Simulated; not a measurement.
Run report: Si2H5Cl3O, molecular dynamics (part 1 of 4)

Si2H5Cl3O, computed with RKS PBE/def2-SVP.

It belongs to a series of runs on one base structure; here: dynamics from the highest image of the converged band. Figures and captions count atoms from 1; the log counts them from 0 in places.

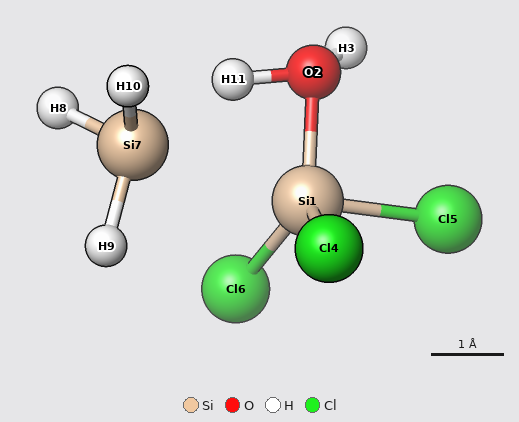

Fig. 1: The structure as given in the input (ball-and-stick view, seen at a tilt; atoms are numbered from 1 in the order of the input). Bond lengths as drawn: Cl–Si 2.09 to 2.12 Å, H–O 0.99 to 1.16 Å, H–Si 1.50 to 1.51 Å and O–Si 1.84 Å.

Results in brief

```json
{"quantity": "outcome", "value": "finished"}
{"quantity": "mean temperature over the second half", "value": "1639 K"}
{"quantity": "trajectory", "value": "200 steps, 100 fs"}
{"quantity": "ensemble", "value": "nve"}
{"quantity": "temperature in the input", "value": "100.0 K"}
{"quantity": "time step", "value": "0.5 fs"}
{"quantity": "potential energy (last step)", "value": "−55411.4138 eV"}
{"quantity": "mean-field energy (last step)", "value": "−55411.4138 eV"}
{"quantity": "largest force (length of the vector) (last step)", "value": "2.399 eV/Å"}
{"quantity": "hardware", "value": "4 threads of Arm Neoverse V1, 24 GiB of memory available, shared host"}
{"quantity": "wall time", "value": "5.6 min (CPU time 21 min)"}
{"quantity": "peak memory", "value": "0.22 GiB"}
```

Remarks

So short a trajectory is not equilibrated.

The input
```yaml
crystal:
  periodic: [false, false, false]
  atoms:
    - { symbol: Si, position_ang: [0.154657, -0.084874, 0.064172] }
    - { symbol: O, position_ang: [-0.335769, -0.04677, 1.835016] }
    - { symbol: H, position_ang: [-1.249818, 0.217624, 2.106584] }
    - { symbol: Cl, position_ang: [2.032801, 0.645322, -0.485975] }
    - { symbol: Cl, position_ang: [-1.010696, 1.645249, -0.318781] }
    - { symbol: Cl, position_ang: [-0.843759, -1.412797, -1.211741] }
    - { symbol: Si, position_ang: [1.47659, -2.254194, 1.000736] }
    - { symbol: H, position_ang: [0.749543, -3.487342, 1.49558] }
    - { symbol: H, position_ang: [1.988499, -2.574286, -0.374564] }
    - { symbol: H, position_ang: [2.659264, -2.007675, 1.904553] }
    - { symbol: H, position_ang: [0.167089, -1.089157, 1.79672] }
basis:
  gaussian: { orbitals: def2-SVP }
hamiltonian:
  xc: pbe
md:
  timestep: 0.5
  n_steps: 200
  ensemble: nve
  temperature: 100.0
  initial_velocities: maxwell_boltzmann
  seed: 8886
```

Launch command:
```bash
dft run input.yaml --threads 4 --pin off --max-ram 5120MiB --backend cpu --events-out ev --progress --plain --runs-dir out
```

The program's output
```
Engine: dft, aarch64-unknown-linux-gnu
Functional definition: PBE
  parameter kappa = 0.804
  parameter beta = 0.06672455060314922
  exchange = pbe_x(kappa = kappa, mu = beta*pi^2/3)
  correlation = pbe_c(beta = beta)
1410 factors; their error is unknown
mean field evaluation 1: about -55405.4877 eV, gradient 4.7e1 eV
mean field evaluation 2: about -55387.9988 eV, gradient 1.1e2 eV
mean field evaluation 4: about -55409.8161 eV, gradient 5.5e0 eV
mean field evaluation 8: about -55409.9088 eV, gradient 1.3e-1 eV
mean field evaluation 16: about -55409.8030 eV, gradient 3.3e-4 eV
mean field -55409.80298967 eV, -2036.2727017569 hartree, gradient 4.2e-5 eV, S^2 0.000000; 0 other end points of the search recorded, 0 dependent functions left out
the calculation of the forces begins
reference -55409.80302613 eV, -2036.2727030969 hartree; 46, 46 occupied and 83, 83 virtual orbitals, 1410 factors
md step     0: t =     0.00 fs  T =   100.0 K  F+E_penalty+E_count = -55409.80298967 eV  E_kin = 0.116334 eV  conserved = -55409.68665567 eV  (29 SCF iters)
these checks for a lower state are left out or cut short: starts, cluster_reference, orbital_swaps, neighbouring_geometries, increment
1410 factors; their error is unknown
mean field -55409.80219033 eV, -2036.2726723816 hartree, gradient 1.0e-5 eV, S^2 0.000000; 0 other end points of the search recorded, 0 dependent functions left out
the calculation of the forces begins
reference -55409.80222680 eV, -2036.2726737218 hartree; 46, 46 occupied and 83, 83 virtual orbitals, 1410 factors
md step     1: t =     0.50 fs  T =    99.3 K  F+E_penalty+E_count = -55409.80219033 eV  E_kin = 0.115544 eV  conserved = -55409.68664616 eV  (32 SCF iters)
[... from here on the SCF iterations and repeated set-up lines of each step are left out, up to the last step ...]
md step     2: t =     1.00 fs  T =    97.4 K  F+E_penalty+E_count = -55409.79992753 eV  E_kin = 0.113305 eV  conserved = -55409.68662302 eV  (32 SCF iters)
md step     3: t =     1.50 fs  T =    94.5 K  F+E_penalty+E_count = -55409.79657606 eV  E_kin = 0.109989 eV  conserved = -55409.68658701 eV  (32 SCF iters)
md step     4: t =     2.00 fs  T =    91.3 K  F+E_penalty+E_count = -55409.79270734 eV  E_kin = 0.106164 eV  conserved = -55409.68654344 eV  (32 SCF iters)
md step     5: t =     2.50 fs  T =    88.1 K  F+E_penalty+E_count = -55409.78901030 eV  E_kin = 0.102512 eV  conserved = -55409.68649839 eV  (32 SCF iters)
md step     6: t =     3.00 fs  T =    85.7 K  F+E_penalty+E_count = -55409.78619705 eV  E_kin = 0.099739 eV  conserved = -55409.68645806 eV  (32 SCF iters)
md step     7: t =     3.50 fs  T =    84.7 K  F+E_penalty+E_count = -55409.78490596 eV  E_kin = 0.098478 eV  conserved = -55409.68642783 eV  (32 SCF iters)
md step     8: t =     4.00 fs  T =    85.3 K  F+E_penalty+E_count = -55409.78562034 eV  E_kin = 0.099210 eV  conserved = -55409.68641043 eV  (32 SCF iters)
md step     9: t =     4.50 fs  T =    87.9 K  F+E_penalty+E_count = -55409.78862246 eV  E_kin = 0.102216 eV  conserved = -55409.68640668 eV  (32 SCF iters)
md step    10: t =     5.00 fs  T =    92.5 K  F+E_penalty+E_count = -55409.79398716 eV  E_kin = 0.107574 eV  conserved = -55409.68641360 eV  (32 SCF iters)
md step    11: t =     5.50 fs  T =    99.0 K  F+E_penalty+E_count = -55409.80162144 eV  E_kin = 0.115194 eV  conserved = -55409.68642713 eV  (32 SCF iters)
md step    12: t =     6.00 fs  T =   107.4 K  F+E_penalty+E_count = -55409.81133286 eV  E_kin = 0.124890 eV  conserved = -55409.68644261 eV  (32 SCF iters)
md step    13: t =     6.50 fs  T =   117.3 K  F+E_penalty+E_count = -55409.82291104 eV  E_kin = 0.136456 eV  conserved = -55409.68645504 eV  (32 SCF iters)
md step    14: t =     7.00 fs  T =   128.7 K  F+E_penalty+E_count = -55409.83620331 eV  E_kin = 0.149742 eV  conserved = -55409.68646180 eV  (30 SCF iters)
md step    15: t =     7.50 fs  T =   141.6 K  F+E_penalty+E_count = -55409.85116061 eV  E_kin = 0.164698 eV  conserved = -55409.68646300 eV  (30 SCF iters)
md step    16: t =     8.00 fs  T =   155.9 K  F+E_penalty+E_count = -55409.86784292 eV  E_kin = 0.181379 eV  conserved = -55409.68646360 eV  (30 SCF iters)
md step    17: t =     8.50 fs  T =   171.8 K  F+E_penalty+E_count = -55409.88636820 eV  E_kin = 0.199899 eV  conserved = -55409.68646937 eV  (30 SCF iters)
md step    18: t =     9.00 fs  T =   189.4 K  F+E_penalty+E_count = -55409.90681904 eV  E_kin = 0.220328 eV  conserved = -55409.68649068 eV  (29 SCF iters)
md step    19: t =     9.50 fs  T =   208.5 K  F+E_penalty+E_count = -55409.92910207 eV  E_kin = 0.242565 eV  conserved = -55409.68653749 eV  (30 SCF iters)
md step    20: t =    10.00 fs  T =   228.8 K  F+E_penalty+E_count = -55409.95280017 eV  E_kin = 0.266182 eV  conserved = -55409.68661815 eV  (30 SCF iters)
md step    21: t =    10.50 fs  T =   249.6 K  F+E_penalty+E_count = -55409.97705877 eV  E_kin = 0.290324 eV  conserved = -55409.68673464 eV  (30 SCF iters)
md step    22: t =    11.00 fs  T =   269.7 K  F+E_penalty+E_count = -55410.00057850 eV  E_kin = 0.313704 eV  conserved = -55409.68687479 eV  (30 SCF iters)
md step    23: t =    11.50 fs  T =   287.8 K  F+E_penalty+E_count = -55410.02180310 eV  E_kin = 0.334794 eV  conserved = -55409.68700876 eV  (30 SCF iters)
md step    24: t =    12.00 fs  T =   302.8 K  F+E_penalty+E_count = -55410.03936122 eV  E_kin = 0.352270 eV  conserved = -55409.68709087 eV  (30 SCF iters)
md step    25: t =    12.50 fs  T =   314.3 K  F+E_penalty+E_count = -55410.05273530 eV  E_kin = 0.365666 eV  conserved = -55409.68706892 eV  (30 SCF iters)
md step    26: t =    13.00 fs  T =   323.3 K  F+E_penalty+E_count = -55410.06298479 eV  E_kin = 0.376075 eV  conserved = -55409.68690972 eV  (30 SCF iters)
md step    27: t =    13.50 fs  T =   332.3 K  F+E_penalty+E_count = -55410.07316025 eV  E_kin = 0.386531 eV  conserved = -55409.68662960 eV  (30 SCF iters)
md step    28: t =    14.00 fs  T =   345.3 K  F+E_penalty+E_count = -55410.08797229 eV  E_kin = 0.401660 eV  conserved = -55409.68631270 eV  (30 SCF iters)
md step    29: t =    14.50 fs  T =   366.5 K  F+E_penalty+E_count = -55410.11247661 eV  E_kin = 0.426383 eV  conserved = -55409.68609355 eV  (30 SCF iters)
md step    30: t =    15.00 fs  T =   398.8 K  F+E_penalty+E_count = -55410.15006564 eV  E_kin = 0.463967 eV  conserved = -55409.68609902 eV  (30 SCF iters)
md step    31: t =    15.50 fs  T =   442.1 K  F+E_penalty+E_count = -55410.20063974 eV  E_kin = 0.514267 eV  conserved = -55409.68637288 eV  (30 SCF iters)
md step    32: t =    16.00 fs  T =   492.7 K  F+E_penalty+E_count = -55410.25999912 eV  E_kin = 0.573153 eV  conserved = -55409.68684623 eV  (30 SCF iters)
md step    33: t =    16.50 fs  T =   544.6 K  F+E_penalty+E_count = -55410.32090959 eV  E_kin = 0.633541 eV  conserved = -55409.68736857 eV  (30 SCF iters)
md step    34: t =    17.00 fs  T =   591.1 K  F+E_penalty+E_count = -55410.37538142 eV  E_kin = 0.687601 eV  conserved = -55409.68778014 eV  (30 SCF iters)
md step    35: t =    17.50 fs  T =   626.7 K  F+E_penalty+E_count = -55410.41709979 eV  E_kin = 0.729122 eV  conserved = -55409.68797741 eV  (30 SCF iters)
md step    36: t =    18.00 fs  T =   649.1 K  F+E_penalty+E_count = -55410.44304818 eV  E_kin = 0.755114 eV  conserved = -55409.68793407 eV  (30 SCF iters)
md step    37: t =    18.50 fs  T =   658.7 K  F+E_penalty+E_count = -55410.45395876 eV  E_kin = 0.766271 eV  conserved = -55409.68768817 eV  (30 SCF iters)
md step    38: t =    19.00 fs  T =   658.8 K  F+E_penalty+E_count = -55410.45376426 eV  E_kin = 0.766451 eV  conserved = -55409.68731318 eV  (29 SCF iters)
md step    39: t =    19.50 fs  T =   654.6 K  F+E_penalty+E_count = -55410.44846557 eV  E_kin = 0.761571 eV  conserved = -55409.68689494 eV  (30 SCF iters)
md step    40: t =    20.00 fs  T =   651.8 K  F+E_penalty+E_count = -55410.44477585 eV  E_kin = 0.758260 eV  conserved = -55409.68651564 eV  (30 SCF iters)
md step    41: t =    20.50 fs  T =   655.5 K  F+E_penalty+E_count = -55410.44877851 eV  E_kin = 0.762526 eV  conserved = -55409.68625208 eV  (30 SCF iters)
md step    42: t =    21.00 fs  T =   669.2 K  F+E_penalty+E_count = -55410.46471783 eV  E_kin = 0.778556 eV  conserved = -55409.68616215 eV  (30 SCF iters)
md step    43: t =    21.50 fs  T =   694.4 K  F+E_penalty+E_count = -55410.49407705 eV  E_kin = 0.807800 eV  conserved = -55409.68627675 eV  (30 SCF iters)
md step    44: t =    22.00 fs  T =   729.4 K  F+E_penalty+E_count = -55410.53510021 eV  E_kin = 0.848509 eV  conserved = -55409.68659117 eV  (30 SCF iters)
md step    45: t =    22.50 fs  T =   770.1 K  F+E_penalty+E_count = -55410.58291359 eV  E_kin = 0.895858 eV  conserved = -55409.68705513 eV  (30 SCF iters)
md step    46: t =    23.00 fs  T =   810.4 K  F+E_penalty+E_count = -55410.63034822 eV  E_kin = 0.942771 eV  conserved = -55409.68757720 eV  (30 SCF iters)
md step    47: t =    23.50 fs  T =   843.6 K  F+E_penalty+E_count = -55410.66941524 eV  E_kin = 0.981384 eV  conserved = -55409.68803134 eV  (30 SCF iters)
md step    48: t =    24.00 fs  T =   863.9 K  F+E_penalty+E_count = -55410.69327230 eV  E_kin = 1.004990 eV  conserved = -55409.68828267 eV  (30 SCF iters)
md step    49: t =    24.50 fs  T =   868.3 K  F+E_penalty+E_count = -55410.69832592 eV  E_kin = 1.010108 eV  conserved = -55409.68821796 eV  (30 SCF iters)
md step    50: t =    25.00 fs  T =   858.0 K  F+E_penalty+E_count = -55410.68593712 eV  E_kin = 0.998142 eV  conserved = -55409.68779473 eV  (30 SCF iters)
md step    51: t =    25.50 fs  T =   838.9 K  F+E_penalty+E_count = -55410.66297028 eV  E_kin = 0.975876 eV  conserved = -55409.68709378 eV  (30 SCF iters)
md step    52: t =    26.00 fs  T =   820.2 K  F+E_penalty+E_count = -55410.64045132 eV  E_kin = 0.954122 eV  conserved = -55409.68632936 eV  (30 SCF iters)
md step    53: t =    26.50 fs  T =   811.8 K  F+E_penalty+E_count = -55410.63023477 eV  E_kin = 0.944451 eV  conserved = -55409.68578420 eV  (30 SCF iters)
md step    54: t =    27.00 fs  T =   821.0 K  F+E_penalty+E_count = -55410.64072367 eV  E_kin = 0.955050 eV  conserved = -55409.68567343 eV  (30 SCF iters)
md step    55: t =    27.50 fs  T =   849.0 K  F+E_penalty+E_count = -55410.67364223 eV  E_kin = 0.987618 eV  conserved = -55409.68602463 eV  (30 SCF iters)
md step    56: t =    28.00 fs  T =   891.3 K  F+E_penalty+E_count = -55410.72359539 eV  E_kin = 1.036928 eV  conserved = -55409.68666706 eV  (30 SCF iters)
md step    57: t =    28.50 fs  T =   939.7 K  F+E_penalty+E_count = -55410.78057551 eV  E_kin = 1.093237 eV  conserved = -55409.68733866 eV  (30 SCF iters)
md step    58: t =    29.00 fs  T =   985.2 K  F+E_penalty+E_count = -55410.83389048 eV  E_kin = 1.146068 eV  conserved = -55409.68782250 eV  (29 SCF iters)
md step    59: t =    29.50 fs  T =  1020.8 K  F+E_penalty+E_count = -55410.87551803 eV  E_kin = 1.187497 eV  conserved = -55409.68802082 eV  (30 SCF iters)
md step    60: t =    30.00 fs  T =  1043.4 K  F+E_penalty+E_count = -55410.90172672 eV  E_kin = 1.213775 eV  conserved = -55409.68795182 eV  (30 SCF iters)
md step    61: t =    30.50 fs  T =  1053.2 K  F+E_penalty+E_count = -55410.91296559 eV  E_kin = 1.225270 eV  conserved = -55409.68769548 eV  (30 SCF iters)
md step    62: t =    31.00 fs  T =  1053.3 K  F+E_penalty+E_count = -55410.91273264 eV  E_kin = 1.225386 eV  conserved = -55409.68734680 eV  (30 SCF iters)
md step    63: t =    31.50 fs  T =  1048.0 K  F+E_penalty+E_count = -55410.90614631 eV  E_kin = 1.219162 eV  conserved = -55409.68698428 eV  (30 SCF iters)
md step    64: t =    32.00 fs  T =  1041.8 K  F+E_penalty+E_count = -55410.89868879 eV  E_kin = 1.212024 eV  conserved = -55409.68666451 eV  (30 SCF iters)
md step    65: t =    32.50 fs  T =  1039.1 K  F+E_penalty+E_count = -55410.89528387 eV  E_kin = 1.208863 eV  conserved = -55409.68642067 eV  (30 SCF iters)
md step    66: t =    33.00 fs  T =  1043.1 K  F+E_penalty+E_count = -55410.89972420 eV  E_kin = 1.213455 eV  conserved = -55409.68626909 eV  (30 SCF iters)
md step    67: t =    33.50 fs  T =  1055.7 K  F+E_penalty+E_count = -55410.91437574 eV  E_kin = 1.228163 eV  conserved = -55409.68621246 eV  (30 SCF iters)
md step    68: t =    34.00 fs  T =  1077.8 K  F+E_penalty+E_count = -55410.94009432 eV  E_kin = 1.253849 eV  conserved = -55409.68624561 eV  (30 SCF iters)
md step    69: t =    34.50 fs  T =  1108.8 K  F+E_penalty+E_count = -55410.97628692 eV  E_kin = 1.289929 eV  conserved = -55409.68635842 eV  (29 SCF iters)
md step    70: t =    35.00 fs  T =  1147.2 K  F+E_penalty+E_count = -55411.02106862 eV  E_kin = 1.334531 eV  conserved = -55409.68653801 eV  (30 SCF iters)
md step    71: t =    35.50 fs  T =  1190.3 K  F+E_penalty+E_count = -55411.07147560 eV  E_kin = 1.384706 eV  conserved = -55409.68677008 eV  (30 SCF iters)
md step    72: t =    36.00 fs  T =  1235.0 K  F+E_penalty+E_count = -55411.12371236 eV  E_kin = 1.436673 eV  conserved = -55409.68703914 eV  (29 SCF iters)
md step    73: t =    36.50 fs  T =  1277.5 K  F+E_penalty+E_count = -55411.17343622 eV  E_kin = 1.486112 eV  conserved = -55409.68732437 eV  (30 SCF iters)
md step    74: t =    37.00 fs  T =  1313.9 K  F+E_penalty+E_count = -55411.21612374 eV  E_kin = 1.528527 eV  conserved = -55409.68759699 eV  (29 SCF iters)
md step    75: t =    37.50 fs  T =  1340.8 K  F+E_penalty+E_count = -55411.24757298 eV  E_kin = 1.559759 eV  conserved = -55409.68781377 eV  (29 SCF iters)
md step    76: t =    38.00 fs  T =  1355.3 K  F+E_penalty+E_count = -55411.26459882 eV  E_kin = 1.576680 eV  conserved = -55409.68791896 eV  (29 SCF iters)
md step    77: t =    38.50 fs  T =  1356.5 K  F+E_penalty+E_count = -55411.26588509 eV  E_kin = 1.578028 eV  conserved = -55409.68785688 eV  (29 SCF iters)
md step    78: t =    39.00 fs  T =  1345.4 K  F+E_penalty+E_count = -55411.25280467 eV  E_kin = 1.565210 eV  conserved = -55409.68759485 eV  (28 SCF iters)
md step    79: t =    39.50 fs  T =  1326.1 K  F+E_penalty+E_count = -55411.22984240 eV  E_kin = 1.542689 eV  conserved = -55409.68715368 eV  (29 SCF iters)
md step    80: t =    40.00 fs  T =  1304.5 K  F+E_penalty+E_count = -55411.20416562 eV  E_kin = 1.517535 eV  conserved = -55409.68663050 eV  (30 SCF iters)
md step    81: t =    40.50 fs  T =  1287.6 K  F+E_penalty+E_count = -55411.18406356 eV  E_kin = 1.497881 eV  conserved = -55409.68618285 eV  (30 SCF iters)
md step    82: t =    41.00 fs  T =  1281.3 K  F+E_penalty+E_count = -55411.17652696 eV  E_kin = 1.490559 eV  conserved = -55409.68596832 eV  (30 SCF iters)
md step    83: t =    41.50 fs  T =  1288.4 K  F+E_penalty+E_count = -55411.18488081 eV  E_kin = 1.498816 eV  conserved = -55409.68606514 eV  (29 SCF iters)
md step    84: t =    42.00 fs  T =  1307.6 K  F+E_penalty+E_count = -55411.20761921 eV  E_kin = 1.521190 eV  conserved = -55409.68642888 eV  (29 SCF iters)
md step    85: t =    42.50 fs  T =  1334.2 K  F+E_penalty+E_count = -55411.23906620 eV  E_kin = 1.552149 eV  conserved = -55409.68691709 eV  (30 SCF iters)
md step    86: t =    43.00 fs  T =  1361.7 K  F+E_penalty+E_count = -55411.27150446 eV  E_kin = 1.584140 eV  conserved = -55409.68736433 eV  (30 SCF iters)
md step    87: t =    43.50 fs  T =  1384.0 K  F+E_penalty+E_count = -55411.29769406 eV  E_kin = 1.610041 eV  conserved = -55409.68765309 eV  (30 SCF iters)
md step    88: t =    44.00 fs  T =  1396.8 K  F+E_penalty+E_count = -55411.31272954 eV  E_kin = 1.624989 eV  conserved = -55409.68774036 eV  (30 SCF iters)
md step    89: t =    44.50 fs  T =  1398.7 K  F+E_penalty+E_count = -55411.31477696 eV  E_kin = 1.627128 eV  conserved = -55409.68764912 eV  (30 SCF iters)
md step    90: t =    45.00 fs  T =  1390.3 K  F+E_penalty+E_count = -55411.30482323 eV  E_kin = 1.617389 eV  conserved = -55409.68743395 eV  (30 SCF iters)
md step    91: t =    45.50 fs  T =  1374.3 K  F+E_penalty+E_count = -55411.28589340 eV  E_kin = 1.598739 eV  conserved = -55409.68715412 eV  (30 SCF iters)
md step    92: t =    46.00 fs  T =  1354.1 K  F+E_penalty+E_count = -55411.26214708 eV  E_kin = 1.575288 eV  conserved = -55409.68685879 eV  (30 SCF iters)
md step    93: t =    46.50 fs  T =  1333.7 K  F+E_penalty+E_count = -55411.23809898 eV  E_kin = 1.551515 eV  conserved = -55409.68658411 eV  (30 SCF iters)
md step    94: t =    47.00 fs  T =  1316.6 K  F+E_penalty+E_count = -55411.21803795 eV  E_kin = 1.531686 eV  conserved = -55409.68635162 eV  (30 SCF iters)
md step    95: t =    47.50 fs  T =  1306.1 K  F+E_penalty+E_count = -55411.20563669 eV  E_kin = 1.519460 eV  conserved = -55409.68617650 eV  (30 SCF iters)
md step    96: t =    48.00 fs  T =  1304.5 K  F+E_penalty+E_count = -55411.20368532 eV  E_kin = 1.517617 eV  conserved = -55409.68606866 eV  (30 SCF iters)
md step    97: t =    48.50 fs  T =  1313.4 K  F+E_penalty+E_count = -55411.21391353 eV  E_kin = 1.527879 eV  conserved = -55409.68603450 eV  (28 SCF iters)
md step    98: t =    49.00 fs  T =  1333.1 K  F+E_penalty+E_count = -55411.23687757 eV  E_kin = 1.550801 eV  conserved = -55409.68607669 eV  (30 SCF iters)
md step    99: t =    49.50 fs  T =  1363.1 K  F+E_penalty+E_count = -55411.27191278 eV  E_kin = 1.585719 eV  conserved = -55409.68619411 eV  (30 SCF iters)
md step   100: t =    50.00 fs  T =  1401.8 K  F+E_penalty+E_count = -55411.31715879 eV  E_kin = 1.630778 eV  conserved = -55409.68638030 eV  (30 SCF iters)
md step   101: t =    50.50 fs  T =  1446.7 K  F+E_penalty+E_count = -55411.36967213 eV  E_kin = 1.683049 eV  conserved = -55409.68662305 eV  (29 SCF iters)
md step   102: t =    51.00 fs  T =  1494.6 K  F+E_penalty+E_count = -55411.42563808 eV  E_kin = 1.738735 eV  conserved = -55409.68690284 eV  (29 SCF iters)
```
